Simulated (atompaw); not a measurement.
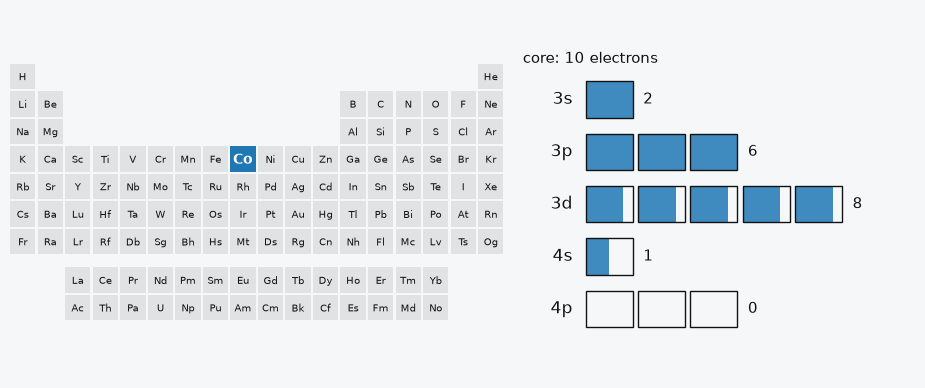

*Left, the place of cobalt in the periodic table; right, the valence shells of the reference configuration: a box for each of the 2l + 1 orbitals, shaded by the share of the shell that is filled, with the electron count at the right.*

## Pseudopotential generation, with input and output: Co

Cobalt (Co, Z = 27), core [Ne], reference valence 3s2 3p6 3d8 4s1 4p0, valence charge 17. Computed at this level: PAW (atompaw) potential, PBE, scalar-relativistic, made with atompaw 4.2.0.5.

## Input file
```
Co 27
GGA-PBE scalarrelativistic loggrid 1500 logderivrange -9 5 351
4 4 3 0 0 0
4 0 1
4 1 0
3 2 8
0 0 0
c
c
v
v
c
v
v
v
2
1.70 1.25 1.55 1.00
n
n
y
0.35
n
custom polynom2 7 10 vanderbiltortho sinc
3 0 ultrasoft
1.00
1.70
0.90
1.70
1.70
1.70
```

The lines that ask for output files, and the closing END, are left off the end of the input.

Command:
```bash
atompaw < Co.input > Co.log
```

## The program's output
```
 Completed calculations for Co (AE)

 Exchange-correlation type: GGA, Perdew-Burke-Ernzerhof

 Radial integration grid is logarithmic
 r0 =   3.0804019E-04 h =   8.3170852E-03   n =      1500 rmax =   8.0000000E+01

 Scalar relativistic calculation

 AEatom converged in  58 iterations
   nz     =  27.00
   delta  =       3.340627726616E-15

 All Electron Orbital energies:
  n  l      occupancy      energy
  1  0      2.0000000E+00 -5.5773601E+02
  2  0      2.0000000E+00 -6.5686005E+01
  3  0      2.0000000E+00 -7.1739053E+00
  4  0      1.0000000E+00 -3.2154813E-01
  2  1      6.0000000E+00 -5.6204276E+01
  3  1      6.0000000E+00 -4.4814815E+00
  4  1      0.0000000E+00 -5.9492454E-02
  3  2      8.0000000E+00 -3.1146971E-01

 Total energy
   Total                    :    -2786.38035876209824

 ---
 Completed calculations for Co (SC)

 Exchange-correlation type: GGA, Perdew-Burke-Ernzerhof

 Radial integration grid is logarithmic
 r0 =   3.0804019E-04 h =   8.3170852E-03   n =      1500 rmax =   8.0000000E+01

 Scalar relativistic calculation

 SCatom converged in   3 iterations
   nz     =  27.00
   delta  =       2.474959409414E-17

 Valence Electron Orbital energies:
  n  l      occupancy      energy
   3  0      2.0000000E+00 -7.1739053E+00
   4  0      1.0000000E+00 -3.2154813E-01
   3  1      6.0000000E+00 -4.4814815E+00
   4  1      0.0000000E+00 -5.9492454E-02
   3  2      8.0000000E+00 -3.1146971E-01

 Total energy
   Total                    :    -2786.38035876250660
   Valence                  :     -376.20430599148864

 PAW parameters:
       lmax =            2
         rc =    1.7006982661802590
        irc =         1037
   rc_shape =    1.2501224286707178
    rc_vloc =    1.5519832377837766
    rc_core =    1.0069619094910682
   Vloc: Non norm-conserving form with l= 3;e=   0.0000E+00
   Projector type: improved polynomial pseudization + Vanderbilt ortho.
   Sinc^2 compensation charge shape zeroed at   1.2501E+00

 Number of basis functions     6
 No.   n  nodes  l      Energy         Cp coeff         Occ
  1    3    2    0   -0.7173905E+01 -0.5178182E+00  0.2000000E+01
  2    4    3    0   -0.3215481E+00  0.9189859E+01  0.1000000E+01
  3    3    1    1   -0.4481482E+01 -0.2781831E+00  0.6000000E+01
  4    4    2    1   -0.5949245E-01  0.4221252E+02  0.0000000E+00
  5    3    0    2   -0.3114697E+00 -0.5606574E+02  0.8000000E+01
  6  999    1    2    0.3500000E+00 -0.2960360E+00  0.0000000E+00

 Eigenvalues of overlap operator (in the basis of projectors):
    1        5.83760534E-02
    2        7.76438914E-01
    3        9.23243345E-01
    4        9.59884089E+01
    5        9.78666615E+02
    6        9.82519789E+05

 Orbital leakage outside PAW augmentation regions
   orb  is_core?  %out_of_sphere
   1 0    T           0.00
   2 0    T           0.00
   3 0    F           0.82
   4 0    F          90.31
   2 1    T           0.00
   3 1    F           1.97
   4 1    F          98.02
   3 2    F          18.60

 Summary of PAW energies
   Total valence energy     :   -376.22287038635847
   Smooth energy            :     82.45139257665659
   One center               :   -458.67426296301505
   Smooth kinetic           :     57.62256784206549
   Vloc energy              :      8.28303891594764
   Smooth exch-corr         :    -13.86082707976208
   One-center xc            :   -105.18427442733710
```

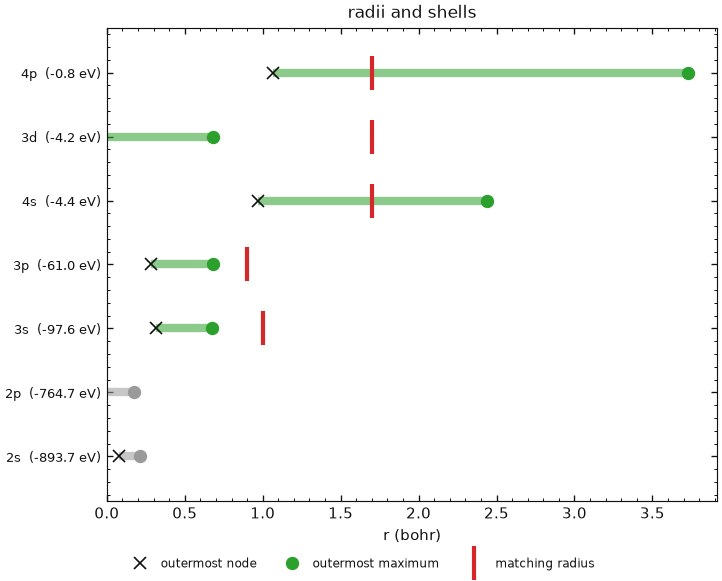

*Outer shells of the all-electron reference atom: each bar runs from the outermost node (or the nucleus) to the outermost maximum of u(r); the tick is the radius chosen for the pseudo-wave. Shells without a tick have no pseudo-wave of their own. Levels, nodes and maxima are from ld1.x, scalar-relativistic.*

- Radii against the shells: 3s: 1.00 bohr, outside the maximum; 3p: 0.90 bohr, outside the maximum; 4s: 1.70 bohr, between node and maximum; 3d: 1.70 bohr, outside the maximum; 4p: 1.70 bohr, between node and maximum. In the spherical-Bessel test 3p stands at −4.211 Ry at the top cutoff of 400 Ry, still falling, against −4.481 Ry all-electron. So the potential is too hard for plane waves up to 400 Ry. No cutoff can be given, and the search for ghost states has no verdict.

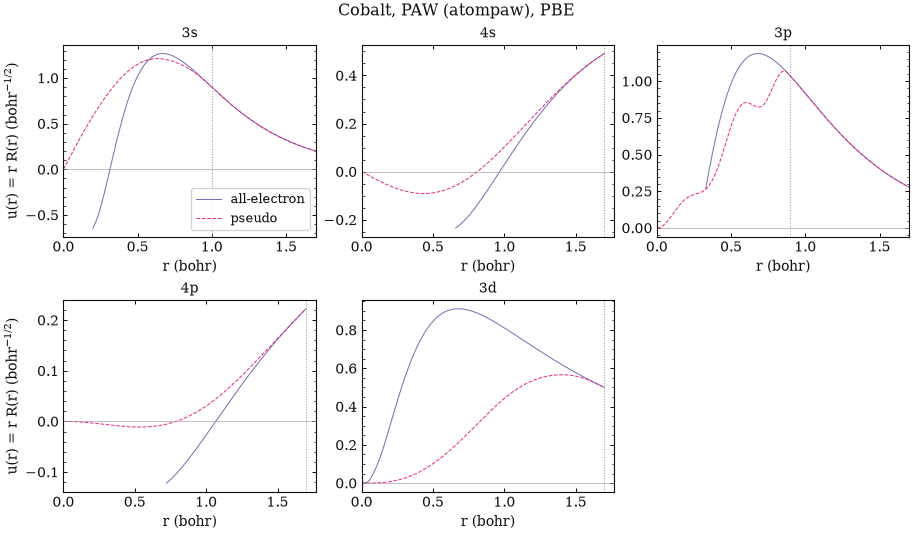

*Partial waves u(r) = r R(r), all-electron (solid) and pseudo (dashed). Dotted lines mark the matching radii. The innermost oscillations of some all-electron curves aren't drawn.*

Pseudo-waves: 3s has no node; 4s has a node at about 0.8 bohr; 3p has no node; 4p has a node at about 0.8 bohr; 3d has no node. A node in 4s and 4p is allowed, since a lower shell of the same l is also in the valence.

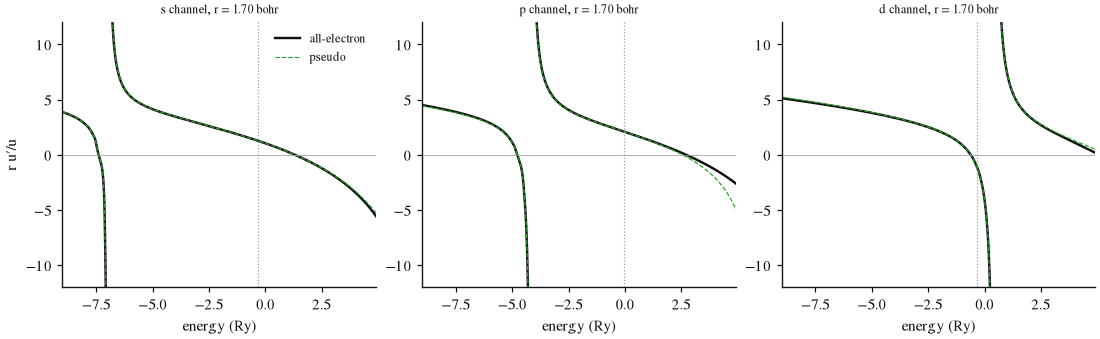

*Logarithmic derivatives r u′/u at the test radius against energy, all-electron atom (solid) and pseudo-atom (dashed). Here u = r R(r). The dotted line marks the reference energy of the channel.*

- Zeros of the logarithmic derivative: s: all-electron -7.4 and 1.3 Ry, pseudo -7.4 and 1.3 Ry; p: all-electron -4.8 and 2.7 Ry, pseudo -4.8 and 2.6 Ry; d: all-electron -0.6 Ry, pseudo -0.6 Ry.
- Poles, where the radial function vanishes at the test radius: s: all-electron at -7.0 Ry, pseudo at -7.0 Ry; p: all-electron at -4.2 Ry, pseudo at -4.2 Ry; d: all-electron at 0.4 Ry, pseudo at 0.4 Ry.

## Summary

- outcome: generated; 3p isn't converged at 400 Ry in the Bessel test
- lowest eigenvalue of the overlap operator S in a Bessel basis (separate test): 0.6 (p channel), from a basis that isn't converged for this channel, so the true value can be lower
- overlap eigenvalues printed by atompaw (projector basis): 0.0584, 0.776, 0.923, 96, 979, 9.83e+05
- share of each valence orbital outside the PAW sphere: 3s 1 %, 4s 90 %, 3p 2 %, 4p 98 %, 3d 19 %
- range over which the phases arctan(r u′/u) at the test radius agree within 0.05 rad (a looser test near the poles than one of phase shifts): s: over the whole range computed; p: up to about 2.0 Ry; d: up to about 3.8 Ry
- valence energy, all-electron and PAW: −376.2043 and −376.2229 Ry
- hardware: 1 CPU thread, shared host
- wall time: 29 s

## Notes

The largest overlap eigenvalue is huge, which shows projectors of very large norm; these can arise where the partial waves of a channel are much alike inside the sphere. In the spherical-Bessel test 3p stands at −4.211 Ry at the top cutoff of 400 Ry, still falling, against −4.481 Ry all-electron. So the potential is too hard for plane waves up to 400 Ry. No cutoff can be given, and the search for ghost states has no verdict. The PAW valence energy misses the all-electron one by 19 mRy, where the two should agree.
